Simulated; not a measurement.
# Where in k electrons pass: Σ5(210) grain boundary in fcc Al with Cu (substitutional)

Electrons pass Σ5(210) grain boundary in fcc Al with Cu (substitutional) along the stacking direction (PBE). Each point is one wave vector in the plane, which is kept on the way through; one spin is counted, at the Fermi level. The mesh has 18 × 18 points. The cell repeats in the plane, so there is one such atom to every 18 Å².

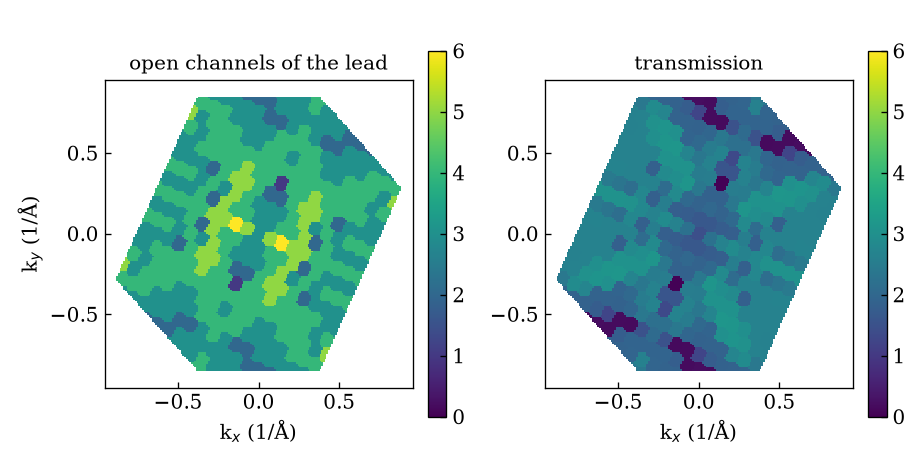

Averaged over the zone the lead offers 3.55 channels a cell and 2.3 pass, 64 %.

Unless a measurement is named, the values are calculated.

Run time: 5.3 min on 4 threads of Arm Neoverse V2, shared host (SCF and transmission, PBE, Al46Cu, 47 atoms, k-mesh 7×7×1, cutoff 420 eV).
